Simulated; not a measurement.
# Bands of 1T-MgBr₂ monolayer along high-symmetry lines in an electric field

1T-MgBr₂ monolayer, a = 3.824 Å in the plane. Computed with PBE (a plane-wave cutoff of 420 eV and 12 × 12 × 1 k-points). The field stands at right angles to the layer. Each panel has its zero at its own valence-band top.

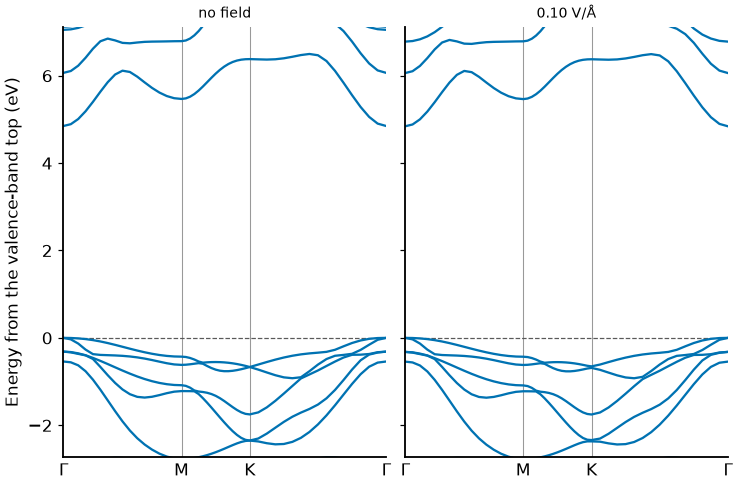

| field | gap on the path (eV) | smallest vertical gap (eV) | valence top | conduction bottom |
| --- | --- | --- | --- | --- |
| no field | 4.85 | 4.85 | Γ | Γ |
| 0.10 V/Å | 4.84 | 4.84 | Γ | Γ |

The gap on this path changes by less than 0.01 eV. Gaps from PBE tend to fall short of measured ones, often by a third or more. Spin–orbit coupling isn't included.

Measured cost of the runs behind these results (PBE-D3(BJ), MgBr2, 3 atoms, k-mesh 12×12×1, cutoff 420 eV), all on 2 threads of Intel Xeon at 2.60GHz (Ice Lake), shared host:

| run | wall time |
| --- | --- |
| SCF, bands and DOS | 6.3 s |
| SCF and bands | 6.5 s |
